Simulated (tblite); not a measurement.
**C₅H₁₂S: geometry relaxation**

C₅H₁₂S, SMILES CCCCSC, computed with GFN2-xTB geometry optimisation, gas phase (tblite 0.8.0).

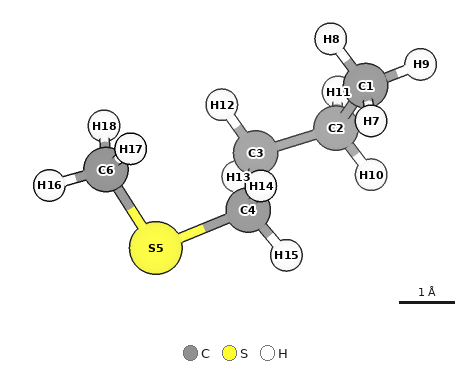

*The starting structure (ball-and-stick view, seen at a tilt; atoms are numbered from 1 in the order of the input).*

Bond lengths as drawn: C–C 1.52 to 1.55 Å, C–H 1.08 to 1.10 Å and C–S 1.80 to 1.82 Å.

Results in brief:

```csv
quantity,value
outcome,converged
total energy,−546.0149 eV
hardware,"1 CPU thread, shared host"
peak memory,0.18 GiB
```

The input:
```
{"job": {"xc": "GFN2-xTB", "basis": "xTB", "kind": "relax"}, "charge": 0, "multiplicity": 1}
C     -2.141900     0.162800     1.104100
C     -1.738700    -0.438200    -0.235000
C     -0.206400    -0.561700    -0.391200
C      0.478800     0.808700    -0.458400
S      2.245800     0.652700    -0.870900
C      2.866700    -0.081000     0.650400
H     -1.839300     1.214800     1.178900
H     -1.710500    -0.383400     1.947900
H     -3.235200     0.132200     1.207800
H     -2.161600     0.147200    -1.041200
H     -2.171800    -1.448300    -0.302500
H      0.183200    -1.166700     0.427400
H     -0.028500    -1.107200    -1.314200
H      0.397900     1.336400     0.497500
H      0.009700     1.433100    -1.218100
H      3.960900    -0.118300     0.621000
H      2.584200     0.528900     1.519000
H      2.498100    -1.105700     0.774000
```

The first line tells a small driver script what to run in tblite; the rest is the geometry in Å.

Command:
```bash
OMP_NUM_THREADS=1 python <driver script> task.json out
```

The program's output:
```
step      E/eV     max force
  0    -545.96364    0.841
  1    -545.99369    0.263
  2    -546.00165    0.209
  3    -546.00674    0.159
  4    -546.00988    0.126
  5    -546.01160    0.081
  6    -546.01252    0.073
  7    -546.01307    0.063
  8    -546.01339    0.039
  9    -546.01339    0.039
 10    -546.01349    0.025
 11    -546.01361    0.016
 12    -546.01364    0.018
 13    -546.01371    0.017
 14    -546.01374    0.014
 15    -546.01378    0.015
 16    -546.01382    0.017
 17    -546.01387    0.017
 18    -546.01392    0.016
 19    -546.01397    0.018
 20    -546.01402    0.017
 21    -546.01408    0.020
 22    -546.01416    0.021
 23    -546.01424    0.019
 24    -546.01430    0.013
 25    -546.01432    0.011
 26    -546.01435    0.012
 27    -546.01437    0.013
 28    -546.01439    0.012
 29    -546.01442    0.012
 30    -546.01445    0.013
 31    -546.01449    0.013
 32    -546.01452    0.014
 33    -546.01456    0.017
 34    -546.01459    0.015
 35    -546.01462    0.012
 36    -546.01463    0.009
 37    -546.01465    0.012
 38    -546.01466    0.012
 39    -546.01467    0.009
 40    -546.01469    0.008
 41    -546.01470    0.010
 42    -546.01471    0.013
 43    -546.01473    0.009
 44    -546.01474    0.007
 45    -546.01475    0.007
 46    -546.01475    0.008
 47    -546.01476    0.007
 48    -546.01477    0.006
 49    -546.01477    0.006
 50    -546.01478    0.007
 51    -546.01479    0.010
 52    -546.01480    0.009
 53    -546.01481    0.007
 54    -546.01481    0.005
 55    -546.01481    0.005
 56    -546.01482    0.006
 57    -546.01482    0.005
 58    -546.01483    0.004
 59    -546.01483    0.004
 60    -546.01483    0.005
 61    -546.01484    0.008
 62    -546.01484    0.006
 63    -546.01485    0.005
 64    -546.01485    0.005
 65    -546.01485    0.005
 66    -546.01486    0.007
 67    -546.01487    0.009
 68    -546.01487    0.007
 69    -546.01488    0.004
```

Trajectory as extended XYZ (Å, eV, eV/Å), 12 frames, from step=0 to step=69:
```
18
Properties=species:S:1:pos:R:3:forces:R:3 step=0 energy=-545.96364
C    -2.1419    0.1628    1.1041   -0.3620   0.3270   0.2120
C    -1.7387   -0.4382   -0.2350    0.3390  -0.4900   0.4390
C    -0.2064   -0.5617   -0.3912   -0.6130   0.3130  -0.1530
C     0.4788    0.8087   -0.4584   -0.2700  -0.3980   0.3890
S     2.2458    0.6527   -0.8709   -0.0010   0.1960  -0.2280
C     2.8667   -0.0810    0.6504    0.2750  -0.2700   0.7470
H    -1.8393    1.2148    1.1789   -0.0380  -0.3050  -0.0230
H    -1.7105   -0.3834    1.9479   -0.0220   0.0610  -0.2300
H    -3.2352    0.1322    1.2078    0.3010   0.0040   0.0020
H    -2.1616    0.1472   -1.0412    0.0140   0.1920  -0.2070
H    -2.1718   -1.4483   -0.3025    0.1410   0.1980  -0.0160
H     0.1832   -1.1667    0.4274    0.0470   0.1310   0.0790
H    -0.0285   -1.1072   -1.3142    0.2130   0.0100  -0.1840
H     0.3979    1.3364    0.4975    0.1190  -0.1000  -0.0740
H     0.0097    1.4331   -1.2181    0.1880  -0.0910  -0.1350
H     3.9609   -0.1183    0.6210   -0.2870   0.0870  -0.2460
H     2.5842    0.5289    1.5190   -0.0590  -0.1390  -0.3010
H     2.4981   -1.1057    0.7740    0.0160   0.2760  -0.0700
18
Properties=species:S:1:pos:R:3:forces:R:3 step=6 energy=-546.01252
C    -2.1529    0.1688    1.1088   -0.0040   0.0010   0.0060
C    -1.7410   -0.4444   -0.2239    0.0270  -0.0160  -0.0160
C    -0.2266   -0.5613   -0.3960    0.0340   0.0210   0.0190
C     0.4669    0.7904   -0.4452    0.0340   0.0250   0.0100
S     2.2386    0.6568   -0.8617    0.0210  -0.0020  -0.0490
C     2.8724   -0.0862    0.6693   -0.0140  -0.0070   0.0250
H    -1.8382    1.2072    1.1777   -0.0110  -0.0080  -0.0060
H    -1.7101   -0.3815    1.9365   -0.0050  -0.0080   0.0020
H    -3.2350    0.1343    1.2138    0.0110   0.0130   0.0210
H    -2.1497    0.1527   -1.0402   -0.0240   0.0220  -0.0310
H    -2.1659   -1.4472   -0.3000   -0.0320  -0.0100  -0.0020
H     0.1814   -1.1476    0.4289   -0.0060  -0.0410   0.0350
H    -0.0119   -1.0952   -1.3250   -0.0040   0.0110   0.0040
H     0.4075    1.3236    0.5029   -0.0320  -0.0220   0.0310
H     0.0373    1.4147   -1.2280    0.0280  -0.0010  -0.0300
H     3.9556   -0.1083    0.5925   -0.0600   0.0290  -0.0300
H     2.5706    0.5284    1.5137    0.0180  -0.0230  -0.0010
H     2.4925   -1.0991    0.7724    0.0190   0.0160   0.0130
18
Properties=species:S:1:pos:R:3:forces:R:3 step=12 energy=-546.01364
C    -2.1530    0.1682    1.1084    0.0000   0.0010   0.0000
C    -1.7407   -0.4443   -0.2250    0.0040  -0.0020  -0.0090
C    -0.2251   -0.5609   -0.3940    0.0070   0.0020   0.0020
C     0.4691    0.7910   -0.4440    0.0090   0.0010   0.0020
S     2.2399    0.6559   -0.8639   -0.0130  -0.0080   0.0090
C     2.8702   -0.0858    0.6693   -0.0030   0.0050  -0.0090
H    -1.8391    1.2064    1.1769    0.0040   0.0090  -0.0010
H    -1.7107   -0.3824    1.9359    0.0050  -0.0090   0.0040
H    -3.2344    0.1358    1.2165   -0.0090   0.0010   0.0050
H    -2.1502    0.1537   -1.0418   -0.0020   0.0070  -0.0070
H    -2.1682   -1.4466   -0.3009   -0.0090   0.0000  -0.0080
H     0.1799   -1.1502    0.4316   -0.0090  -0.0090   0.0060
H    -0.0106   -1.0931   -1.3239    0.0010  -0.0040   0.0070
H     0.4049    1.3209    0.5061   -0.0040  -0.0020  -0.0010
H     0.0428    1.4134   -1.2307    0.0070   0.0000   0.0010
H     3.9514   -0.1040    0.5871    0.0040   0.0110  -0.0090
H     2.5711    0.5272    1.5148    0.0010   0.0010   0.0030
H     2.4938   -1.0989    0.7741    0.0060  -0.0040   0.0040
18
Properties=species:S:1:pos:R:3:forces:R:3 step=18 energy=-546.01392
C    -2.1533    0.1683    1.1080    0.0020  -0.0060  -0.0080
C    -1.7424   -0.4432   -0.2274   -0.0020   0.0030   0.0010
C    -0.2263   -0.5625   -0.3923   -0.0100   0.0000   0.0030
C     0.4686    0.7894   -0.4417   -0.0030  -0.0050  -0.0020
S     2.2370    0.6525   -0.8630    0.0090   0.0010  -0.0070
C     2.8716   -0.0852    0.6692    0.0020   0.0050  -0.0070
H    -1.8378    1.2066    1.1771   -0.0040  -0.0120   0.0000
H    -1.7094   -0.3847    1.9338   -0.0040   0.0040  -0.0080
H    -3.2349    0.1366    1.2190    0.0080   0.0020  -0.0030
H    -2.1487    0.1577   -1.0442    0.0030   0.0000   0.0080
H    -2.1726   -1.4445   -0.3064   -0.0040   0.0130  -0.0020
H     0.1743   -1.1531    0.4351   -0.0020   0.0090   0.0000
H    -0.0084   -1.0961   -1.3207   -0.0050   0.0030   0.0060
H     0.4030    1.3208    0.5075    0.0010  -0.0060   0.0000
H     0.0463    1.4124   -1.2301   -0.0150  -0.0060   0.0030
H     3.9524   -0.0964    0.5810    0.0080  -0.0030   0.0110
H     2.5720    0.5275    1.5149    0.0050   0.0030   0.0030
H     2.4997   -1.0997    0.7765    0.0120  -0.0030   0.0020
18
Properties=species:S:1:pos:R:3:forces:R:3 step=25 energy=-546.01432
C    -2.1546    0.1671    1.1057   -0.0030   0.0030   0.0030
C    -1.7464   -0.4397   -0.2318   -0.0040   0.0040   0.0050
C    -0.2304   -0.5655   -0.3888   -0.0060  -0.0080  -0.0010
C     0.4669    0.7846   -0.4396   -0.0040  -0.0040   0.0000
S     2.2347    0.6471   -0.8645    0.0080  -0.0010  -0.0020
C     2.8787   -0.0823    0.6683    0.0040   0.0000   0.0010
H    -1.8363    1.2040    1.1776   -0.0030   0.0030   0.0030
H    -1.7083   -0.3892    1.9278   -0.0110  -0.0010   0.0020
H    -3.2356    0.1380    1.2202   -0.0010  -0.0020  -0.0030
H    -2.1458    0.1687   -1.0462    0.0010   0.0000   0.0020
H    -2.1842   -1.4370   -0.3175    0.0050   0.0040  -0.0030
H     0.1639   -1.1527    0.4436    0.0050  -0.0060  -0.0020
H    -0.0093   -1.1022   -1.3141    0.0000  -0.0090  -0.0030
H     0.4026    1.3155    0.5098    0.0070   0.0020   0.0020
H     0.0406    1.4063   -1.2268    0.0040   0.0050   0.0000
H     3.9597   -0.0849    0.5789    0.0050   0.0060   0.0010
H     2.5767    0.5292    1.5140   -0.0010   0.0030  -0.0020
H     2.5183   -1.1006    0.7800   -0.0040   0.0010  -0.0050
18
Properties=species:S:1:pos:R:3:forces:R:3 step=31 energy=-546.01449
C    -2.1572    0.1675    1.1058   -0.0050  -0.0020   0.0050
C    -1.7480   -0.4370   -0.2322    0.0010  -0.0030  -0.0020
C    -0.2323   -0.5685   -0.3877    0.0090   0.0040   0.0000
C     0.4675    0.7806   -0.4391    0.0100   0.0040   0.0000
S     2.2356    0.6443   -0.8663    0.0010   0.0000  -0.0060
C     2.8837   -0.0801    0.6674   -0.0030   0.0030   0.0000
H    -1.8382    1.2039    1.1807   -0.0020  -0.0010   0.0040
H    -1.7143   -0.3918    1.9272    0.0020  -0.0020   0.0080
H    -3.2382    0.1383    1.2188   -0.0100   0.0050  -0.0070
H    -2.1443    0.1744   -1.0456    0.0030   0.0070  -0.0040
H    -2.1885   -1.4322   -0.3229   -0.0050  -0.0090   0.0060
H     0.1611   -1.1557    0.4452   -0.0030  -0.0020   0.0050
H    -0.0118   -1.1090   -1.3112   -0.0030   0.0080  -0.0060
H     0.4064    1.3118    0.5104    0.0000  -0.0070   0.0040
H     0.0407    1.4049   -1.2241    0.0060  -0.0050  -0.0040
H     3.9651   -0.0773    0.5794   -0.0090  -0.0020  -0.0040
H     2.5786    0.5315    1.5122   -0.0030  -0.0020  -0.0030
H     2.5256   -1.0994    0.7786    0.0080   0.0060   0.0030
18
Properties=species:S:1:pos:R:3:forces:R:3 step=37 energy=-546.01465
C    -2.1613    0.1669    1.1067    0.0010   0.0010  -0.0030
C    -1.7490   -0.4350   -0.2320    0.0060  -0.0010   0.0000
C    -0.2330   -0.5708   -0.3864    0.0020   0.0050   0.0010
C     0.4703    0.7769   -0.4385    0.0000   0.0000   0.0010
S     2.2374    0.6412   -0.8698   -0.0100  -0.0050   0.0040
C     2.8872   -0.0769    0.6656    0.0020  -0.0040   0.0010
H    -1.8412    1.2028    1.1855    0.0020   0.0000   0.0010
H    -1.7217   -0.3944    1.9289   -0.0080  -0.0030  -0.0020
H    -3.2431    0.1400    1.2145    0.0020  -0.0010  -0.0010
H    -2.1408    0.1807   -1.0448   -0.0010  -0.0040   0.0030
H    -2.1926   -1.4289   -0.3258    0.0010   0.0020   0.0000
H     0.1580   -1.1589    0.4472    0.0000   0.0010  -0.0040
H    -0.0147   -1.1117   -1.3104    0.0000   0.0060   0.0030
H     0.4109    1.3060    0.5124    0.0020   0.0010  -0.0040
H     0.0435    1.4020   -1.2228   -0.0020  -0.0020   0.0030
H     3.9684   -0.0703    0.5780    0.0030   0.0030  -0.0010
H     2.5786    0.5342    1.5094    0.0000   0.0020  -0.0060
H     2.5343   -1.0976    0.7784    0.0000  -0.0030   0.0030
18
Properties=species:S:1:pos:R:3:forces:R:3 step=43 energy=-546.01473
C    -2.1634    0.1669    1.1067   -0.0020  -0.0020   0.0010
C    -1.7488   -0.4340   -0.2318   -0.0060   0.0010   0.0020
C    -0.2331   -0.5709   -0.3850   -0.0080  -0.0050   0.0000
C     0.4712    0.7757   -0.4372   -0.0050  -0.0010   0.0000
S     2.2363    0.6360   -0.8719    0.0070  -0.0010  -0.0060
C     2.8897   -0.0766    0.6646   -0.0020   0.0030  -0.0030
H    -1.8411    1.2019    1.1887    0.0020  -0.0060   0.0010
H    -1.7293   -0.3976    1.9295    0.0010   0.0000  -0.0010
H    -3.2456    0.1416    1.2106   -0.0010   0.0060  -0.0020
H    -2.1392    0.1830   -1.0441    0.0000  -0.0030   0.0000
H    -2.1939   -1.4271   -0.3270    0.0040   0.0010  -0.0010
H     0.1573   -1.1606    0.4476    0.0030   0.0010   0.0010
H    -0.0156   -1.1103   -1.3097    0.0030  -0.0030  -0.0020
H     0.4138    1.3048    0.5135    0.0020   0.0060   0.0020
H     0.0433    1.4003   -1.2212   -0.0010   0.0070   0.0010
H     3.9707   -0.0654    0.5765    0.0020  -0.0030   0.0000
H     2.5787    0.5366    1.5056    0.0000   0.0020   0.0060
H     2.5400   -1.0981    0.7809    0.0020  -0.0030   0.0020
18
Properties=species:S:1:pos:R:3:forces:R:3 step=50 energy=-546.01478
C    -2.1656    0.1661    1.1068    0.0020   0.0010  -0.0020
C    -1.7497   -0.4339   -0.2316   -0.0030  -0.0010  -0.0020
C    -0.2340   -0.5709   -0.3842   -0.0010   0.0000   0.0000
C     0.4712    0.7753   -0.4367    0.0010   0.0020   0.0000
S     2.2356    0.6318   -0.8742    0.0070   0.0010   0.0000
C     2.8914   -0.0759    0.6638    0.0000   0.0000   0.0000
H    -1.8394    1.1996    1.1913    0.0030   0.0000   0.0000
H    -1.7349   -0.4010    1.9296   -0.0060  -0.0020  -0.0010
H    -3.2484    0.1458    1.2076    0.0040   0.0000   0.0010
H    -2.1391    0.1834   -1.0441   -0.0020   0.0000  -0.0010
H    -2.1943   -1.4269   -0.3283   -0.0010  -0.0030   0.0010
H     0.1569   -1.1608    0.4481   -0.0010   0.0030   0.0030
H    -0.0158   -1.1104   -1.3088   -0.0020  -0.0010   0.0000
H     0.4170    1.3052    0.5138   -0.0010  -0.0020   0.0050
H     0.0430    1.4018   -1.2191    0.0000  -0.0010  -0.0030
H     3.9725   -0.0630    0.5751    0.0000   0.0020  -0.0010
H     2.5797    0.5384    1.5039    0.0020   0.0010   0.0000
H     2.5450   -1.0982    0.7833   -0.0030  -0.0010  -0.0010
18
Properties=species:S:1:pos:R:3:forces:R:3 step=56 energy=-546.01482
C    -2.1668    0.1655    1.1064    0.0000   0.0000   0.0010
C    -1.7509   -0.4343   -0.2319    0.0030   0.0010  -0.0010
C    -0.2349   -0.5704   -0.3837    0.0040   0.0010   0.0000
C     0.4717    0.7754   -0.4365    0.0020   0.0000   0.0010
S     2.2362    0.6302   -0.8754   -0.0050   0.0010   0.0030
C     2.8929   -0.0753    0.6633    0.0010   0.0000   0.0010
H    -1.8359    1.1973    1.1928    0.0020   0.0000   0.0020
H    -1.7409   -0.4050    1.9293    0.0010  -0.0020   0.0000
H    -3.2496    0.1496    1.2057   -0.0020   0.0020  -0.0030
H    -2.1405    0.1828   -1.0445   -0.0010   0.0010  -0.0010
H    -2.1948   -1.4277   -0.3287    0.0000   0.0000   0.0010
H     0.1557   -1.1589    0.4497   -0.0010  -0.0020   0.0000
H    -0.0164   -1.1109   -1.3077    0.0010  -0.0010   0.0010
H     0.4194    1.3042    0.5149   -0.0030   0.0000  -0.0020
H     0.0438    1.4029   -1.2183    0.0000  -0.0020   0.0010
H     3.9739   -0.0614    0.5736   -0.0010  -0.0020   0.0000
H     2.5816    0.5399    1.5030    0.0010  -0.0010  -0.0030
H     2.5469   -1.0977    0.7843    0.0000   0.0040  -0.0020
18
Properties=species:S:1:pos:R:3:forces:R:3 step=62 energy=-546.01484
C    -2.1675    0.1652    1.1062    0.0010   0.0000   0.0000
C    -1.7510   -0.4341   -0.2322   -0.0010   0.0000   0.0010
C    -0.2349   -0.5706   -0.3829   -0.0030  -0.0030   0.0000
C     0.4718    0.7751   -0.4357   -0.0030  -0.0020   0.0000
S     2.2357    0.6301   -0.8755    0.0030   0.0040  -0.0040
C     2.8941   -0.0744    0.6625   -0.0020   0.0000  -0.0010
H    -1.8322    1.1954    1.1955   -0.0010   0.0000   0.0000
H    -1.7456   -0.4087    1.9288   -0.0020   0.0000   0.0010
H    -3.2508    0.1537    1.2023    0.0020   0.0010   0.0010
H    -2.1412    0.1827   -1.0448    0.0050  -0.0010   0.0010
H    -2.1947   -1.4277   -0.3284    0.0000   0.0020  -0.0020
H     0.1542   -1.1592    0.4511    0.0020   0.0010  -0.0010
H    -0.0157   -1.1115   -1.3064    0.0010   0.0000  -0.0010
H     0.4192    1.3039    0.5156    0.0000   0.0020   0.0000
H     0.0439    1.4024   -1.2176   -0.0020  -0.0010   0.0000
H     3.9749   -0.0615    0.5722    0.0020   0.0000  -0.0020
H     2.5837    0.5416    1.5017    0.0010   0.0020   0.0050
H     2.5474   -1.0962    0.7842   -0.0020  -0.0050   0.0020
18
Properties=species:S:1:pos:R:3:forces:R:3 step=69 energy=-546.01488
C    -2.1681    0.1648    1.1060   -0.0010  -0.0010  -0.0010
C    -1.7506   -0.4346   -0.2322    0.0000   0.0010   0.0000
C    -0.2345   -0.5718   -0.3817    0.0000   0.0000   0.0020
C     0.4712    0.7745   -0.4350   -0.0010   0.0010   0.0000
S     2.2352    0.6329   -0.8756    0.0010  -0.0030   0.0010
C     2.8948   -0.0732    0.6615    0.0000   0.0010   0.0000
H    -1.8270    1.1928    1.1988    0.0010  -0.0030  -0.0010
H    -1.7531   -0.4136    1.9290    0.0000   0.0020  -0.0010
H    -3.2517    0.1602    1.1985   -0.0010  -0.0020  -0.0010
H    -2.1384    0.1828   -1.0454   -0.0010   0.0020   0.0020
H    -2.1957   -1.4276   -0.3295    0.0010   0.0020  -0.0010
H     0.1541   -1.1597    0.4530    0.0040  -0.0010   0.0010
H    -0.0144   -1.1130   -1.3049   -0.0010   0.0000   0.0020
H     0.4184    1.3042    0.5158   -0.0010  -0.0020   0.0020
H     0.0417    1.4008   -1.2168   -0.0010   0.0010  -0.0020
H     3.9755   -0.0630    0.5689    0.0000  -0.0010  -0.0020
H     2.5881    0.5440    1.5015   -0.0010   0.0000   0.0010
H     2.5457   -1.0942    0.7846   -0.0010   0.0020  -0.0010
```

The GFN2-xTB geometry optimisation behind this (18 atoms in its input) took 0.26 s on one thread of Intel Xeon 6975P-C. The machine was shared with other jobs, which can slow a run.
